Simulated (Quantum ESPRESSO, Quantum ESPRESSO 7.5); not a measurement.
**graphene, 3 layers, AB stacking, stepped through the field along the normal**

Aim: how the results for graphene, 3 layers, AB stacking change with the field along the normal.

Program: Quantum ESPRESSO 7.5. Level of theory: plane-wave DFT, PBE, GBRV ultrasoft pseudopotentials (geometry by pw.x at PBE-D3(BJ), GBRV ultrasoft). Results are calculated unless marked as measured.

## 1. The structure

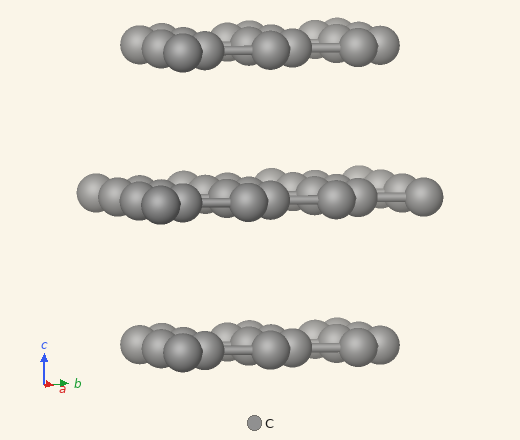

The starting structure, seen from the side, with the c axis up (carbon grey). 3×3×1 cells are drawn. Bonds to atoms that aren't drawn are left out. Some periodic images of atoms are drawn too.

The cell holds 6 atoms: 6 C. Cell: a = 2.467 Å, b = 2.467 Å, c = 23.400 Å, α = 90.0°, β = 90.0°, γ = 120.0°. It derives from C. Vacuum lies along c.

As a file:

```cif
data_structure
_symmetry_space_group_name_H-M 'P 1'
_symmetry_Int_Tables_number 1
_cell_length_a 2.4670
_cell_length_b 2.4670
_cell_length_c 23.4000
_cell_angle_alpha 90.000
_cell_angle_beta 90.000
_cell_angle_gamma 120.000
_cell_volume 123.33
loop_
_atom_site_label
_atom_site_type_symbol
_atom_site_fract_x
_atom_site_fract_y
_atom_site_fract_z
_atom_site_occupancy
C1 C 0.66667 0.33333 0.36325 1
C2 C 0.33333 0.66667 0.36325 1
C3 C 0.00000 0.00000 0.50000 1
C4 C 0.66667 0.33333 0.50000 1
C5 C 0.66667 0.33333 0.63675 1
C6 C 0.33333 0.66667 0.63675 1
```

Set-up: Cell and atoms are relaxed without a field with a D3(BJ) correction and then held. Sawtooth field with dipole correction, 17 Å of vacuum in the starting cell, Fermi-Dirac smearing of 0.002 Ry; bands along a path at each field. The mesh is dense, to resolve K.

Members -0.05, 0.1, -0.1, 0.2, -0.2, 0.3 and -0.3 took the same steps and show in the table alone.

## 2. Relaxing cell and ions of the reference

What the set-up leaves free in this member is relaxed.

File ref.relax.in:

```
&control
  prefix = 'ref.relax'
  outdir = './out'
  pseudo_dir = './pseudo'
  nstep = 80
  forc_conv_thr = 0.0004
  calculation = 'vc-relax'
  etot_conv_thr = 1e-06
/
&system
  ibrav = 0
  nat = 6
  ntyp = 1
  ecutwfc = 50
  ecutrho = 250
  vdw_corr = 'grimme-d3'
  dftd3_version = 4
  occupations = 'smearing'
  smearing = 'fd'
  degauss = 0.004
/
&electrons
  conv_thr = 1e-09
  mixing_beta = 0.4
  electron_maxstep = 120
  mixing_mode = 'plain'
/
&ions
/
&cell
  cell_dofree = '2Dxy'
  press_conv_thr = 0.3
/
ATOMIC_SPECIES
  C   12.0110  c_pbe_v1.2.uspp.F.UPF
CELL_PARAMETERS angstrom
  2.46700000000000 0.00000000000000 0.00000000000000
  -1.23350000000000 2.13648467113621 0.00000000000000
  0.00000000000000 0.00000000000000 23.40000000000000
ATOMIC_POSITIONS crystal
  C   0.666666666700 0.333333333300 0.363247863248
  C   0.333333333300 0.666666666700 0.363247863248
  C   0.000000000000 0.000000000000 0.500000000000
  C   0.666666666700 0.333333333300 0.500000000000
  C   0.666666666700 0.333333333300 0.636752136752
  C   0.333333333300 0.666666666700 0.636752136752
K_POINTS automatic
  12 12 1 0 0 0
```

The run is started by

```console
$ OMP_NUM_THREADS=1 mpirun -n 4 pw.x -nk 4 -in ref.relax.in > ref.relax.out
```

What it wrote:

```text
Program PWSCF v.7.5 starts
[citation notice left out]

     Parallel version (MPI & OpenMP), running on       4 processor cores
     Number of MPI processes:                 4
     Threads/MPI process:                     1

     MPI processes distributed on     1 nodes
[...]
Current dimensions of program PWSCF are:
     Max number of different atomic species (ntypx) = 10
     Max number of k-points (npk) =  40000
     Max angular momentum in pseudopotentials (lmaxx) =  4
     Message from routine setup:
     using ibrav=0 with symmetry is DISCOURAGED, use correct ibrav instead

     K-points division:     npool     =       4
     Subspace diagonalization in iterative solution of the eigenvalue problem:
     a serial algorithm will be used

     G-vector sticks info
     --------------------
     sticks:   dense  smooth     PW     G-vecs:    dense   smooth      PW
     Sum         379     301     91                55645    39847    7079

     Using Slab Decomposition

     bravais-lattice index     =            0
     lattice parameter (alat)  =       4.6620  a.u.
     unit-cell volume          =     832.3029 (a.u.)^3
     number of atoms/cell      =            6
     number of atomic types    =            1
     number of electrons       =        24.00
     number of Kohn-Sham states=           16
     kinetic-energy cutoff     =      50.0000  Ry
     charge density cutoff     =     250.0000  Ry
     scf convergence threshold =      1.0E-09
     mixing beta               =       0.4000
     number of iterations used =            8  plain     mixing
     energy convergence thresh.=      1.0E-06
     force convergence thresh. =      4.0E-04
     press convergence thresh. =      3.0E-01
     Exchange-correlation= SLA  PW   PBE  PBE
                           (   1   4   3   4   0   0   0)
     nstep                     =           80

     celldm(1)=   4.661954  celldm(2)=   0.000000  celldm(3)=   0.000000
     celldm(4)=   0.000000  celldm(5)=   0.000000  celldm(6)=   0.000000

     crystal axes: (cart. coord. in units of alat)
               a(1) = (   1.000000   0.000000   0.000000 )
               a(2) = (  -0.500000   0.866025   0.000000 )
               a(3) = (   0.000000   0.000000   9.485205 )

     reciprocal axes: (cart. coord. in units 2 pi/alat)
               b(1) = (  1.000000  0.577350 -0.000000 )
               b(2) = (  0.000000  1.154701  0.000000 )
               b(3) = (  0.000000 -0.000000  0.105427 )

     PseudoPot. # 1 for C  read from file:
     ./pseudo/c_pbe_v1.2.uspp.F.UPF
     Pseudo is Ultrasoft + core correction, Zval =  4.0
     Generated by new atomic code, or converted to UPF format
     Using radial grid of  721 points,  4 beta functions with:
                l(1) =   0
                l(2) =   0
                l(3) =   1
                l(4) =   1
     Q(r) pseudized with  8 coefficients,  rinner =    1.100   1.100   1.100

     atomic species   valence    mass     pseudopotential
     C                 4.00    12.01100     C ( 1.00)

     12 Sym. Ops. (no inversion) found

   Cartesian axes

     site n.     atom                  positions (alat units)
         1        C      tau(   1) = (   0.5000000   0.2886751   3.4454803  )
         2        C      tau(   2) = (  -0.0000000   0.5773503   3.4454803  )
         3        C      tau(   3) = (   0.0000000   0.0000000   4.7426024  )
         4        C      tau(   4) = (   0.5000000   0.2886751   4.7426024  )
         5        C      tau(   5) = (   0.5000000   0.2886751   6.0397244  )
         6        C      tau(   6) = (  -0.0000000   0.5773503   6.0397244  )

     --------------------------------------------
     DFT-D3 Dispersion Correction (3-body terms):
     --------------------------------------------
       Reference C6 values for interpolation:

         atom   Coordination number   C6
         C          0.000            98.23
         C          0.987            86.49
         C          1.998            58.72
         C          2.999            51.56
         C          3.984            36.41

       Values used:

         atom   Coordination number  R0_AB[au]  C6      C8
         C          3.315            2.750     48.27   1396.09
         C          3.314            2.750     48.28   1396.35
         C          3.323            2.750     48.10   1391.22
         C          3.324            2.750     48.08   1390.69
         C          3.315            2.750     48.27   1396.09
         C          3.314            2.750     48.28   1396.35

         Molecular C6 ( Ry / a.u.^6 ) =      1735.74

     number of k points=    19  Fermi-Dirac smearing, width (Ry)=  0.0040
                       cart. coord. in units 2pi/alat
        k(    1) = (   0.0000000   0.0000000   0.0000000), wk =   0.0138889
        k(    2) = (   0.0000000   0.0962250   0.0000000), wk =   0.0833333
        k(    3) = (   0.0000000   0.1924501   0.0000000), wk =   0.0833333
        k(    4) = (   0.0000000   0.2886751   0.0000000), wk =   0.0833333
        k(    5) = (   0.0000000   0.3849002   0.0000000), wk =   0.0833333
        k(    6) = (   0.0000000   0.4811252   0.0000000), wk =   0.0833333
        k(    7) = (   0.0000000  -0.5773503   0.0000000), wk =   0.0416667
        k(    8) = (   0.0833333   0.1443376   0.0000000), wk =   0.0833333
        k(    9) = (   0.0833333   0.2405626   0.0000000), wk =   0.1666667
        k(   10) = (   0.0833333   0.3367877   0.0000000), wk =   0.1666667
[...]
k(   19) = (   0.3333333   0.5773503   0.0000000), wk =   0.0277778

     Dense  grid:    55645 G-vectors     FFT dimensions: (  24,  24, 225)

     Smooth grid:    39847 G-vectors     FFT dimensions: (  24,  24, 200)

     Estimated max dynamical RAM per process >      56.51 MB

     Estimated total dynamical RAM >     185.29 MB

     Initial potential from superposition of free atoms

     starting charge      23.9998, renormalised to      24.0000

     negative rho (up, down):  2.244E-04 0.000E+00
     Starting wfcs are   24 randomized atomic wfcs

     total cpu time spent up to now is        0.7 secs

     per-process dynamical memory:    45.9 Mb

     Self-consistent Calculation

     iteration #  1     ecut=    50.00 Ry     beta= 0.40
     Davidson diagonalization with overlap
     ethr =  1.00E-02,  avg # of iterations =  2.8

     negative rho (up, down):  1.194E-04 0.000E+00

     total cpu time spent up to now is        1.6 secs

     total energy              =     -69.02054260 Ry
     estimated scf accuracy    <       0.54186043 Ry

[...]
0.000000000   0.000000000  23.400000000

ATOMIC_POSITIONS (crystal)
C                0.6666666667        0.3333333333        0.3631649866
C                0.3333333333        0.6666666667        0.3631198188
C                0.0000000000        0.0000000000        0.5000000000
C                0.6666666667        0.3333333333        0.5000000000
C                0.6666666667        0.3333333333        0.6368350134
C                0.3333333333        0.6666666667        0.6368801812

[...]
NEW-OLD atomic charge density approx. for the potential
     New effective cutoffs (rho, wfc):  250.50   50.11

     negative rho (up, down):  1.470E-05 0.000E+00

     total cpu time spent up to now is       15.6 secs

     per-process dynamical memory:    52.2 Mb

     Self-consistent Calculation

     iteration #  1     ecut=    50.00 Ry     beta= 0.40
     Davidson diagonalization with overlap
     ethr =  1.00E-06,  avg # of iterations =  2.0

     Threshold (ethr) on eigenvalues was too large:
     Diagonalizing with lowered threshold

     Davidson diagonalization with overlap
     ethr =  2.54E-08,  avg # of iterations =  2.3

     negative rho (up, down):  1.444E-05 0.000E+00

     total cpu time spent up to now is       17.1 secs

     total energy              =     -68.99491403 Ry
     estimated scf accuracy    <       0.00000718 Ry

[...]
iteration #  7     ecut=    50.00 Ry     beta= 0.40
[...]
negative rho (up, down):  1.498E-05 0.000E+00

[...]
End of self-consistent calculation

[...]
the Fermi energy is     0.5552 ev

!    total energy              =     -68.99491498 Ry
     estimated scf accuracy    <          1.3E-11 Ry
     smearing contrib. (-TS)   =      -0.00030512 Ry
     internal energy E=F+TS    =     -68.99460986 Ry

     The total energy is F=E-TS. E is the sum of the following terms:
     one-electron contribution =   -1062.15987620 Ry
     hartree contribution      =     537.33706524 Ry
     xc contribution           =     -21.82988857 Ry
     ewald contribution        =     477.71653319 Ry
     DFT-D3 Dispersion         =      -0.05844352 Ry

     convergence has been achieved in   7 iterations

     negative rho (up, down):  1.498E-05 0.000E+00

     Forces acting on atoms (cartesian axes, Ry/au):

     atom    1 type  1   force =     0.00000000   -0.00000000   -0.00184084
     atom    2 type  1   force =    -0.00000000    0.00000000   -0.00162159
     atom    3 type  1   force =     0.00000000    0.00000000    0.00000000
     atom    4 type  1   force =    -0.00000000   -0.00000000    0.00000000
     atom    5 type  1   force =     0.00000000   -0.00000000    0.00184084
     atom    6 type  1   force =    -0.00000000   -0.00000000    0.00162159

     Total force =     0.003469     Total SCF correction =     0.000003

     Computing stress (Cartesian axis) and pressure

     negative rho (up, down):  1.498E-05 0.000E+00
          total   stress  (Ry/bohr**3)                   (kbar)     P=        3.29
   0.00000913  -0.00000000   0.00000000            1.34       -0.00        0.00
   0.00000000   0.00000913  -0.00000000            0.00        1.34       -0.00
   0.00000000   0.00000000   0.00004874            0.00        0.00        7.17

     Energy error            =      1.9E-05 Ry
     Gradient error          =      1.8E-03 Ry/Bohr
     Cell gradient error     =      1.3E+00 kbar

     number of scf cycles    =   3
     number of bfgs steps    =   2

     enthalpy           old  =     -68.9948963627 Ry
     enthalpy           new  =     -68.9949149792 Ry

     CASE: enthalpy          _new < enthalpy          _old

     new trust radius        =       0.0036347464 bohr
     new conv_thr            =            4.6E-11 Ry

     new unit-cell volume =    830.25644 a.u.^3 (   123.03131 Ang^3 )
     density =      0.97267 g/cm^3

CELL_PARAMETERS (angstrom)
   2.463965270   0.000000000   0.000000000
  -1.231982635   2.133856517   0.000000000
   0.000000000   0.000000000  23.400000000

ATOMIC_POSITIONS (crystal)
C                0.6666666667        0.3333333333        0.3630950634
C                0.3333333333        0.6666666667        0.3630376211
C                0.0000000000        0.0000000000        0.5000000000
C                0.6666666667        0.3333333333        0.5000000000
C                0.6666666667        0.3333333333        0.6369049366
C                0.3333333333        0.6666666667        0.6369623789

[...]
NEW-OLD atomic charge density approx. for the potential
     New effective cutoffs (rho, wfc):  250.58   50.12

     negative rho (up, down):  1.389E-05 0.000E+00

     total cpu time spent up to now is       21.8 secs

     per-process dynamical memory:    52.2 Mb

[...]
!    total energy              =     -68.99493484 Ry
[...]
Total force =     0.003469     Total SCF correction =     0.000010
[...]
number of bfgs steps    =   3
[...]
new trust radius        =       0.0054521197 bohr
[...]
!    total energy              =     -68.99496530 Ry
[...]
Total force =     0.003489     Total SCF correction =     0.000015
[...]
number of bfgs steps    =   4
[...]
new trust radius        =       0.0081781795 bohr
[...]
!    total energy              =     -68.99501105 Ry
[...]
Total force =     0.003532     Total SCF correction =     0.000002
[...]
number of bfgs steps    =   5
[...]
new trust radius        =       0.0122672693 bohr
[...]
!    total energy              =     -68.99507891 Ry
[...]
Total force =     0.003592     Total SCF correction =     0.000001
[...]
number of bfgs steps    =   6
[...]
new trust radius        =       0.0184009039 bohr
[...]
!    total energy              =     -68.99517697 Ry
[...]
Total force =     0.003670     Total SCF correction =     0.000012
[...]
number of bfgs steps    =   7
[...]
new trust radius        =       0.0276013558 bohr
[...]
!    total energy              =     -68.99531399 Ry
[...]
Total force =     0.003749     Total SCF correction =     0.000006
[...]
number of bfgs steps    =   8
[...]
new trust radius        =       0.0414020337 bohr
[...]
!    total energy              =     -68.99549560 Ry
[...]
Total force =     0.003790     Total SCF correction =     0.000008
[...]
number of bfgs steps    =   9
[...]
new trust radius        =       0.0621030506 bohr
[...]
!    total energy              =     -68.99571575 Ry
[...]
Total force =     0.003696     Total SCF correction =     0.000003
[...]
number of bfgs steps    =  10
[...]
new trust radius        =       0.0931545759 bohr
[...]
Self-consistent Calculation

     iteration #  1     ecut=    50.00 Ry     beta= 0.40
     Davidson diagonalization with overlap
     ethr =  1.00E-06,  avg # of iterations =  8.2

     negative rho (up, down):  1.018E-04 0.000E+00

     total cpu time spent up to now is       80.0 secs

     total energy              =     -68.99471086 Ry
     estimated scf accuracy    <       0.00729337 Ry

[...]
iteration #  5     ecut=    50.00 Ry     beta= 0.40
[...]
negative rho (up, down):  2.616E-05 0.000E+00

[...]
[key lines of the parts left out:]
total energy              =     -68.99591339 Ry
the Fermi energy is     0.5819 ev
convergence has been achieved in  11 iterations
```

Run time: 2.3 min. Hardware: 4 MPI ranks of Arm Neoverse V1, shared host; peak memory 0.38 GiB.

Step by step:

| step | energy less that of the first step (eV) | largest force (eV/Å) | volume (Å³) |
| --- | --- | --- | --- |
| 1 | 0.0000 | 0.0606 | 123.33 |
| 2 | -0.0005 | 0.0495 | 123.14 |
| 3 | -0.0007 | 0.0473 | 123.07 |
| 4 | -0.0010 | 0.0517 | 123.03 |
| 5 | -0.0014 | 0.0557 | 123.00 |
| 6 | -0.0020 | 0.0596 | 122.96 |
| 7 | -0.0030 | 0.0632 | 122.92 |
| 8 | -0.0043 | 0.0663 | 122.89 |
| 9 | -0.0062 | 0.0681 | 122.85 |
| 10 | -0.0086 | 0.0676 | 122.82 |
| 11 | -0.0116 | 0.0628 | 122.82 |
| 12 | -0.0146 | 0.0498 | 122.85 |
| 13 | -0.0160 | 0.0291 | 122.95 |
| 14 | -0.0162 | 0.0186 | 123.03 |
| 15 | -0.0163 | 0.0084 | 123.10 |
| 16 | -0.0164 | 0.0016 | 123.15 |
| 17 | -0.0164 | 0.0005 | 123.16 |
| 18 | -0.0163 | 0.0005 | 123.16 |

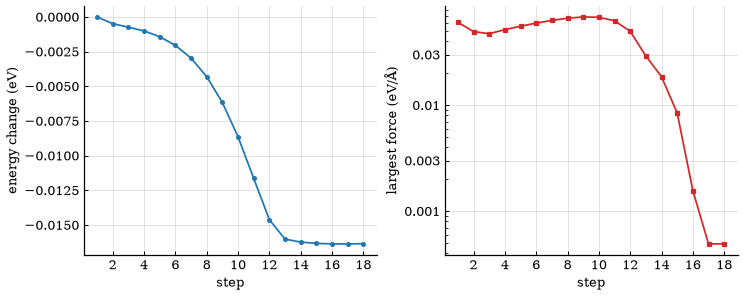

Energy and largest force along the relaxation.

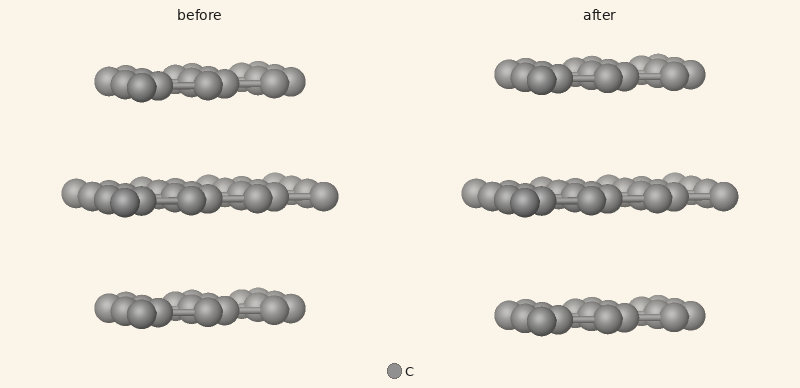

Before and after, at one scale. Bonds to atoms that aren't drawn are left out.

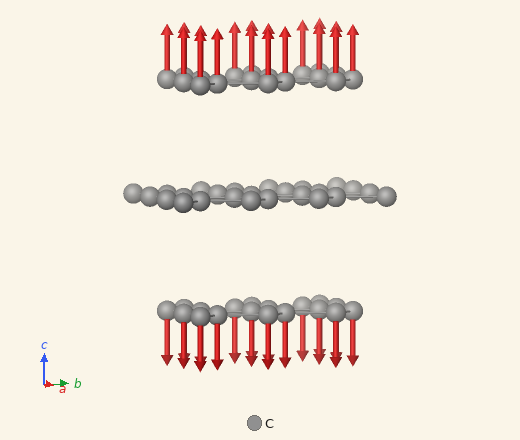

Displacements in the relaxation, exaggerated, measured against the changing cell; the longest in the cell stands for 0.20 Å. Bonds to atoms that aren't drawn are left out. 3×3×1 cells are drawn. Some periodic images of atoms are drawn too.

| cell as run | before | after | change |
| --- | --- | --- | --- |
| a (Å) | 2.467 | 2.465 | -0.1 % |
| b (Å) | 2.467 | 2.465 | -0.1 % |

The atoms that moved most (Å, along periodic axes as changes of fractional coordinates times the final cell, across vacuum about the mean position):

| atom | dx | dy | dz | length |
| --- | --- | --- | --- | --- |
| C2 | 0.000 | 0.000 | -0.203 | 0.203 |
| C6 | 0.000 | 0.000 | 0.203 | 0.203 |
| C1 | 0.000 | 0.000 | -0.203 | 0.203 |
| C5 | 0.000 | 0.000 | 0.203 | 0.203 |

 The last row is no step: it is a fresh SCF in the final cell with a new plane-wave basis, +0 meV from the row before.

This step gave:

| Property | Result |
| --- | --- |
| free energy | -938.7392 eV |
| energy at zero smearing | -938.7372 eV |
| Fermi energy | 0.5719 eV |

(Continued in part 2 of 4.)

[Logs are printed without paths, hosts, clocks, repeated set-up lines and the standing remarks that a program may print on its own settings, such as how far it seeks lower states.]

[Hosts, paths, dates, database ids (printed as entryN), source tags and the programs' standing remarks are cut or masked in the printed files.]

[Maps of the electrostatic potential energy from the unnamed code leave out the sawtooth potential of an applied field or a dipole correction, so their vacuum need not be flat; planar profiles and work functions include it.]
